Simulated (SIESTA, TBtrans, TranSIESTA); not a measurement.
# 5 layers of CaO(001) between Li(100) leads: electron transport, part 3 of 6

How does 5 layers of CaO(001) between Li(100) leads carry current as the voltage rises? The current runs along the third cell vector; the first and last atoms are layers of the leads.

SIESTA 5.4.2, TranSIESTA 5.4.2 and TBtrans 5.4.2; LDA, numerical atomic orbitals (SZP), PseudoDojo norm-conserving files converted to PSML; Green functions with half-infinite leads (the session's first sound run).

So far. Step 2 (The electrode): SIESTA lists orbital radii in bohr. The longest on the lead's atoms, 9.02 bohr, is 4.77 Å, so two such orbitals overlap up to 9.55 Å; the nearest atoms of layers two apart are 8.94 Å apart. The projectors of the pseudopotentials let the Hamiltonian reach a little farther than the overlap. Step 3 (Self-consistent junction, 0 V): The open region is not held to a fixed charge; it ends 0.0019 electron over neutrality, which is small.

**4. T(E) at 0 V**

This step: LDA, numerical atomic orbitals (SZP), PseudoDojo norm-conserving files converted to PSML; open system by non-equilibrium Green functions (TBtrans 5.4.2).

With the Hamiltonian fixed, the transmission follows on an energy grid along the real axis; no further self-consistency is needed.

Input file TBT.fdf:

```
TS.Voltage 0 eV
%block TBT.k
  14 0 0 0.0
  0 14 0 0.0
  0 0 1 0.0
%endblock TBT.k
%block TBT.Contour.line
  from -1.02 eV to 1.02 eV
  delta 0.04 eV
  method mid-rule
%endblock TBT.Contour.line
TBT.T.Bulk true
TBT.DOS.Gf true
TBT.T.Eig 0
TBT.Elecs.Eta 0.0001 eV
%include DEV.fdf
```

Run with:

```
> OMP_NUM_THREADS=1 mpirun -n 4 tbtrans TBT.fdf > main.tbt0.out
```

Log:

```text
[set-up: chosen lines alone; mixer, timer, moment and ruler lines and repeats of a warning are left out throughout]
                           *  WELCOME TO TBtrans  *
reinit: Reading from file TBT.fdf
reinit: System Label: DEV
tbt: Number of transport k-points = 100
tbt: Electronic temperature (reference)             =  300.0000 K
tbt: No applied bias
tbt:           >> Electrodes <<
tbt: >> Left
tbt:   Chemical shift                               =    0.000000 eV
tbt:   Electronic temperature                       =  300.000000 K
tbt:   Electrode self-energy imaginary Eta          =  0.1000E-03 eV
tbt: >> Right
tbt:   Chemical shift                               =    0.000000 eV
tbt:   Electronic temperature                       =  300.000000 K
tbt:   Electrode self-energy imaginary Eta          =  0.1000E-03 eV
ts:              >> TBtrans contour <<
 Left principal cell is extending out with 64 elements:
    Atom 4 connects with atom 1
    Orbital 19 connects with orbital 4
    Hamiltonian value: |H(19,1964)|@R=2 =  0.282E-02 eV
    Overlap          :  S(19,1964)|@R=2 = -0.951E-05
 Right principal cell is extending out with 64 elements:
    Atom 1 connects with atom 4
    Orbital 4 connects with orbital 19
    Hamiltonian value: |H(4,2959)|@R=-2 =  0.282E-02 eV
    Overlap          :  S(4,2959)|@R=-2 = -0.951E-05
Region (15): [A]-device
  [ 5 -- 19 ]
  [ 1 -- 4 ]
  [ 20 -- 23 ]
  [ 16 -- 19 ]
Region (3): [TRI] device region
tbt: [memory] sum of electrode and sparse: 2.169 MB
tbt: Estimated file size of DEV.TBT.nc: 2.984 MB
[...]
Currents (ensure entire Fermi function window):
Left -> Right, V [V] / I [A]:  0.00000     V /  0.00000     A
Left -> Right, V [V] / P [W]:  0.00000     V /  0.00000     W
```

Run time: 5.7 s. Hardware: 4 MPI ranks of Arm Neoverse V1, shared host; peak memory 0.17 GiB.

Numbers from this step:

```
transmission at the Fermi level : 0.001177
open channels of the lead       : 1.229
conductance                     : 0.001190 G₀
conductance per area            : 7.79e11 S/m²
thermopower                     : -18.62 μV/K
```

One spin. Table of transmission by energy, zero at the Fermi level:

```
energy (eV)  transmission
     -1.000        3.1e-4
     -0.800        3.5e-4
     -0.600        4.2e-4
     -0.400        5.4e-4
     -0.200        7.6e-4
      0.000       0.00118
      0.200       0.00208
      0.400       0.00436
      0.600        0.0108
      0.800        0.0260
      1.000        0.0443
```

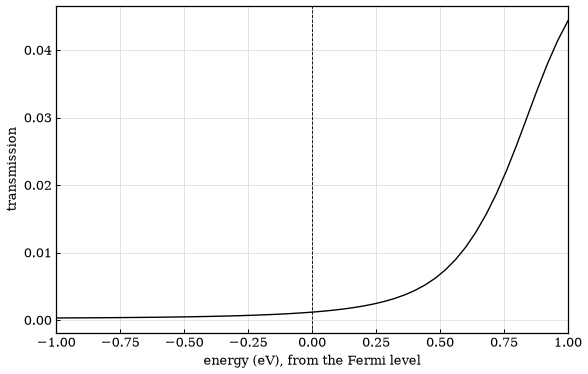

Transmission, plotted against energy.

At the mean Fermi level; k in fractions of b1, b2. Transmission by k, the first 40 of 100 rows:

| k1 | k2 | weight | t |
| --- | --- | --- | --- |
| -0.4286 | 0 | 0.0102 | 1.84e-5 |
| -0.3571 | 0 | 0.0102 | 4.02e-6 |
| -0.2857 | 0 | 0.0102 | 3.39e-8 |
| -0.2143 | 0 | 0.0102 | 1.55e-4 |
| -0.1429 | 0 | 0.0102 | 0.002984 |
| -0.07143 | 0 | 0.0102 | 0.02372 |
| 0 | 0 | 0.005102 | 0.0538 |
| 0.5 | 0 | 0.005102 | 4.86e-5 |
| -0.4286 | 0.07143 | 0.0102 | 3.40e-6 |
| -0.3571 | 0.07143 | 0.0102 | 4.14e-6 |
| -0.2857 | 0.07143 | 0.0102 | 2.76e-8 |
| -0.2143 | 0.07143 | 0.0102 | 1.34e-4 |
| -0.1429 | 0.07143 | 0.0102 | 0.001991 |
| -0.07143 | 0.07143 | 0.0102 | 0.01207 |
| 0 | 0.07143 | 0.0102 | 0.02372 |
| 0.07143 | 0.07143 | 0.0102 | 0.01207 |
| 0.1429 | 0.07143 | 0.0102 | 0.001991 |
| 0.2143 | 0.07143 | 0.0102 | 1.34e-4 |
| 0.2857 | 0.07143 | 0.0102 | 2.76e-8 |
| 0.3571 | 0.07143 | 0.0102 | 4.14e-6 |
| 0.4286 | 0.07143 | 0.0102 | 3.40e-6 |
| 0.5 | 0.07143 | 0.0102 | 1.23e-6 |
| -0.4286 | 0.1429 | 0.0102 | 9.02e-6 |
| -0.3571 | 0.1429 | 0.0102 | 8.86e-8 |
| -0.2857 | 0.1429 | 0.0102 | 1.43e-6 |
| -0.2143 | 0.1429 | 0.0102 | 7.75e-5 |
| -0.1429 | 0.1429 | 0.0102 | 5.93e-4 |
| -0.07143 | 0.1429 | 0.0102 | 0.001991 |
| 0 | 0.1429 | 0.0102 | 0.002984 |
| 0.07143 | 0.1429 | 0.0102 | 0.001991 |
| 0.1429 | 0.1429 | 0.0102 | 5.93e-4 |
| 0.2143 | 0.1429 | 0.0102 | 7.75e-5 |
| 0.2857 | 0.1429 | 0.0102 | 1.43e-6 |
| 0.3571 | 0.1429 | 0.0102 | 8.86e-8 |
| 0.4286 | 0.1429 | 0.0102 | 9.02e-6 |
| 0.5 | 0.1429 | 0.0102 | 9.72e-6 |
| -0.4286 | 0.2143 | 0.0102 | 2.10e-5 |
| -0.3571 | 0.2143 | 0.0102 | 1.99e-7 |
| -0.2857 | 0.2143 | 0.0102 | 1.59e-7 |
| -0.2143 | 0.2143 | 0.0102 | 1.79e-5 |

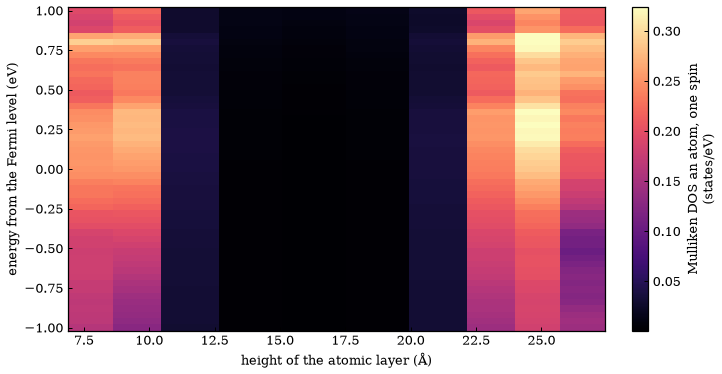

Mulliken DOS an atom, one spin over height of the atomic layer and energy from the Fermi level.

One spin. Table of open channels of the lead by energy, zero at the Fermi level:

```csv
energy (eV),open channels of the lead
-1.000,0.903
-0.920,0.903
-0.800,0.943
-0.720,0.944
-0.600,0.984
-0.520,0.984
-0.400,1.05
-0.320,1.09
-0.200,1.15
-0.120,1.16
0.000,1.23
0.120,1.27
0.200,1.31
0.320,1.26
0.400,1.28
0.480,1.22
0.600,1.26
0.720,1.24
0.800,1.20
0.880,1.12
1.000,1.04
```

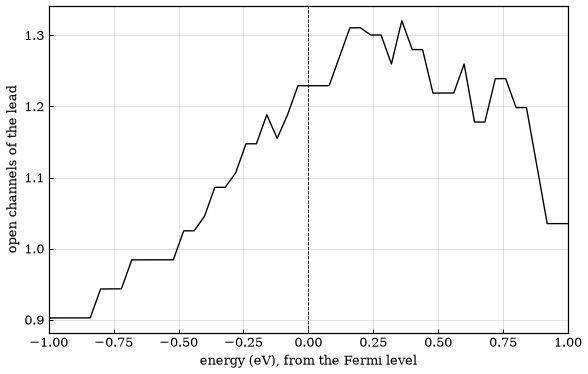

Open channels of the lead against energy.

One spin; device region. Density of states, device against energy, zero at the Fermi level; read off at these points:

| energy (eV) | density of states, device (states/eV) |
| --- | --- |
| -1.000 | 0.889 |
| -0.840 | 0.911 |
| -0.680 | 0.978 |
| -0.520 | 0.982 |
| -0.400 | 1.04 |
| -0.240 | 1.20 |
| -0.080 | 1.31 |
| 0.000 | 1.39 |
| 0.080 | 1.42 |
| 0.200 | 1.52 |
| 0.240 | 1.51 |
| 0.400 | 1.44 |
| 0.520 | 1.36 |
| 0.680 | 1.40 |
| 0.800 | 1.70 |
| 0.840 | 1.59 |
| 1.000 | 1.28 |

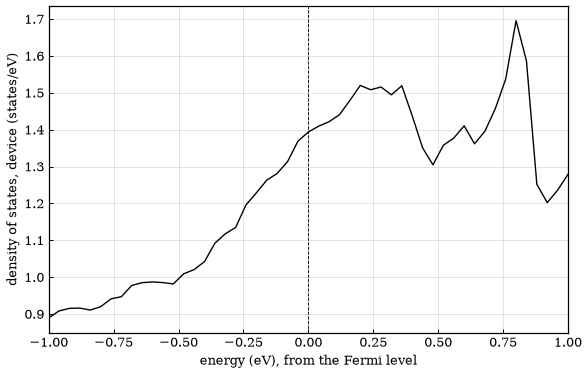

Density of states, device against energy.

The conductance is 0.00119 G0. The thermopower is negative, since T(E) rises through the Fermi level. By hand: With G0 = 2e²/h = 77.48 µS, G = 0.00119 × 77.48 µS = 0.0922 µS, a resistance of 10.8 MΩ a cell. Mott's formula S = −(π²k²T/3e) d ln T/dE has the factor 7.33 µV/K × eV at 300 K; T(−0.05 eV) = 0.001044 and T(+0.05 eV) = 0.001341 give a slope of 2.50 per eV and S ≈ -18.3 µV/K, against -18.6 from the full integral. Per area that is a resistance of 1.28 Ω µm². The largest transmission lies at normal incidence, 0.054.

(Continued in part 4 of 6.)

[Logs are printed without paths, hosts, clocks, repeated set-up lines and the standing remarks that a program may print on its own settings, such as how far it seeks lower states.]

[Hosts, paths, dates, database ids (printed as entryN), source tags and the programs' standing remarks are cut or masked in the printed files.]

[The hand estimate by Mott's formula is printed only where it lies within 25 % of the full integral.]
